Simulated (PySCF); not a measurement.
**CH6F3NSi2: density, localisation and related maps**

Input

```
{"job": {"kind": "nmr", "xc": "PBE0", "basis": "pcSseg-1"}, "charge": 0, "multiplicity": 1}
Si    -1.226608    -0.846364     0.896502
N      0.042937    -0.043511    -0.050463
Si     0.362297     1.702251    -0.014746
C      0.856780    -0.842623    -0.855025
F      0.361873    -1.037624    -2.085061
F      2.070125    -0.294089    -1.017910
F      1.028835    -2.062004    -0.321009
H     -1.877806    -1.889399     0.056885
H     -0.682158    -1.468000     2.137400
H     -2.198633     0.219224     1.262381
H      1.556840     2.029957     0.814420
H     -0.848356     2.315623     0.595716
H      0.563764     2.203116    -1.402726
```

Run with:

```sh
OMP_NUM_THREADS=1 python cluster_run.py task.json out
```

Geometry: PBE0-D3(BJ)/def2-SVP.

All numbers below come from PBE0/pcSseg-1, SCF density, gas phase, non-relativistic in PySCF 2.14.0.

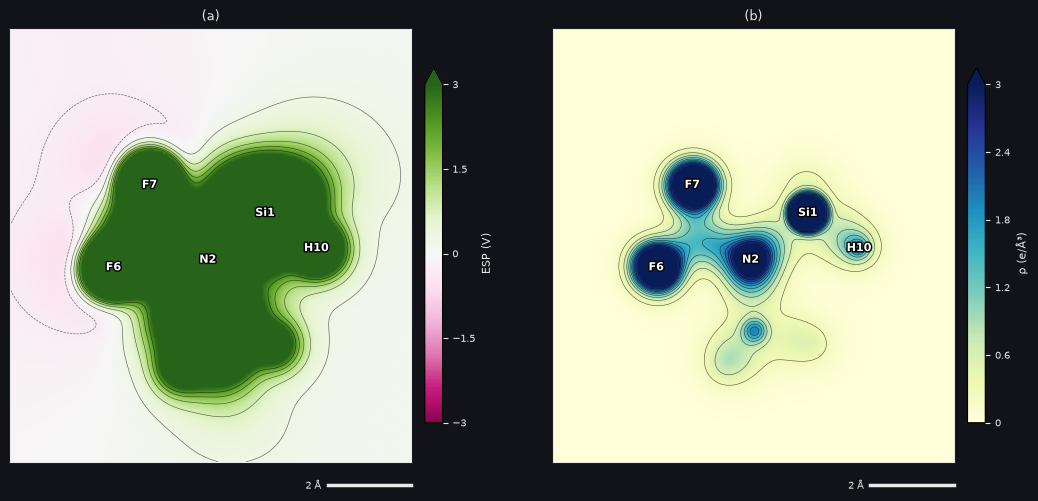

Figure 1. (a) molecular electrostatic potential; (b) electron density on the plane of atoms N2, Si1 and H10.

Question: Interpret the plot.

Answer: The plane passes through Si, N, F and H nuclei. Si–N (1.78 Å): ρ at the midpoint is about 0.97 e/Å³. Si–H (1.49 Å): the density is about 0.8 e/Å³ at the midpoint. In this plane, outside the dense part of the molecule, the potential is most negative (−0.6 V) near F7.

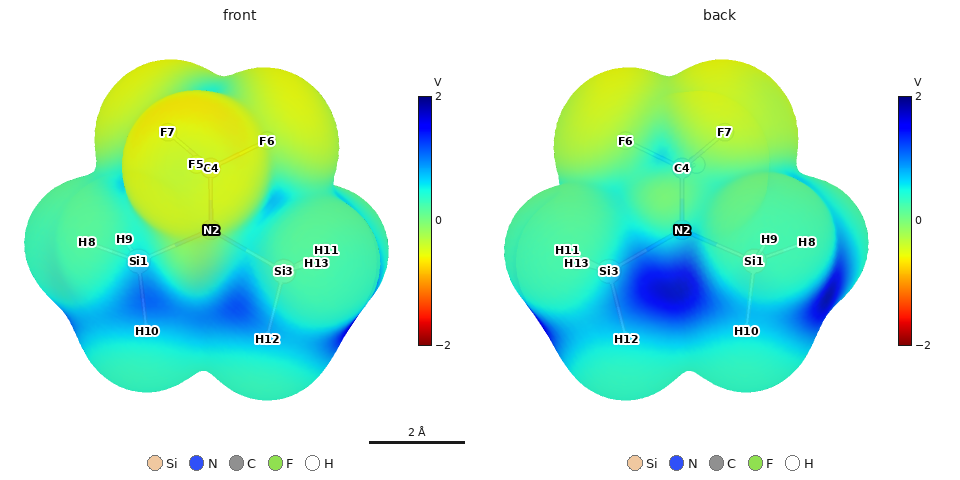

Figure 2. The electrostatic potential painted on the density surface at 0.002 e/bohr³, seen from the front and from behind; the colour scale runs from red (negative) to blue (positive).

Question: Which sites attract a positive test charge, and which a negative one?

Answer: A positive charge is drawn to the negative regions and a negative charge to the positive ones. The most negative region (about −0.6 V) lies over F5, the most positive (about +1.7 V) over Si1 and Si3.

Run time: the PBE0/pcSseg-1 NMR shielding run behind this (13 atoms in its input) needed 25 s of wall time on one thread of Arm Neoverse V1, with a peak memory of 0.9 GiB. The host was shared with other jobs.
